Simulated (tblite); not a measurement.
## C$_{3}$H$_{5}$ (charge −1): saddle-point search

- system: C$_{3}$H$_{5}$, charge −1
- method: GFN2-xTB saddle search (eigenvector following) and harmonic vibrations, gas phase (tblite 0.8.0)

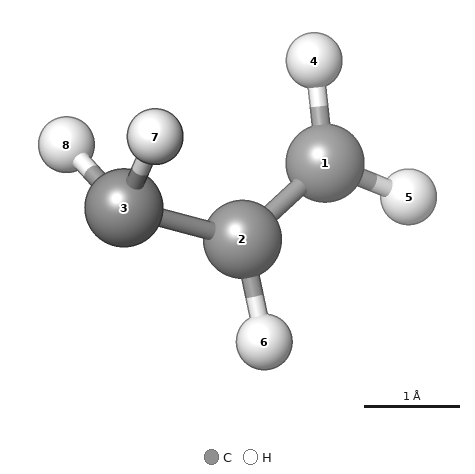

Figure 1. The starting structure (ball-and-stick view, seen at a tilt; atoms are numbered from 1 in the order of the input).

**The input**
```
{"job": {"xc": "GFN2-xTB", "basis": "xTB", "kind": "saddle"}, "charge": -1, "multiplicity": 1}
C     -1.097688     0.021240     0.260747
C      0.052584     0.529582    -0.174520
C      1.403861    -0.111923    -0.309645
H     -1.174630    -1.006163     0.604419
H     -2.036058     0.582595     0.305631
H      0.002346     1.588332    -0.492508
H      1.631018    -0.543800     0.718249
H      1.218567    -1.059863    -0.912372
```

The first line tells a small driver script what to run in tblite; the rest is the geometry in Å.

Run on 1 CPU thread, shared host.

Command:
```bash
OMP_NUM_THREADS=1 python <driver script> task.json out
```

**What the program printed**
```
step      E/eV     max force
  0    -244.96513   0.0498
  1    -244.96500   0.0024
lowest wavenumbers (cm-1): -835.1 418.8 515.7 806.7 904.8 1000.8
```

**Trajectory as extended XYZ (Å, eV, eV/Å), 2 frames, from step=0 to step=1**
```
8
Properties=species:S:1:pos:R:3:forces:R:3 step=0 energy=-244.96513
C    -1.0977    0.0212    0.2607   -0.0400  -0.0290   0.0060
C     0.0526    0.5296   -0.1745    0.0420   0.0180  -0.0060
C     1.4039   -0.1119   -0.3096   -0.0020  -0.0050  -0.0030
H    -1.1746   -1.0062    0.6044    0.0000   0.0090  -0.0170
H    -2.0361    0.5826    0.3056   -0.0020   0.0040   0.0040
H     0.0023    1.5883   -0.4925    0.0040  -0.0090   0.0160
H     1.6310   -0.5438    0.7182    0.0120   0.0290  -0.0030
H     1.2186   -1.0599   -0.9124   -0.0140  -0.0170   0.0040
8
Properties=species:S:1:pos:R:3:forces:R:3 step=1 energy=-244.96500
C    -1.0981    0.0211    0.2615   -0.0010   0.0000   0.0000
C     0.0521    0.5279   -0.1780    0.0020   0.0010  -0.0010
C     1.4047   -0.1114   -0.3080   -0.0020  -0.0010   0.0010
H    -1.1758   -1.0067    0.6023    0.0000   0.0000   0.0000
H    -2.0343    0.5856    0.3133    0.0010   0.0000   0.0000
H     0.0014    1.5858   -0.4970    0.0000   0.0000   0.0000
H     1.6248   -0.5449    0.7212    0.0000   0.0000  -0.0010
H     1.2254   -1.0574   -0.9152    0.0010   0.0010   0.0000
```

**Key numbers**

| quantity | value |
| --- | --- |
| outcome | converged |
| total energy | −244.9650 eV |
| point group | Cs |
| peak memory | 0.19 GiB |

Timing: the tblite run behind this (8 atoms in its input) took 0.42 s (wall time) on one thread of Arm Neoverse V1. The machine was shared with other jobs.
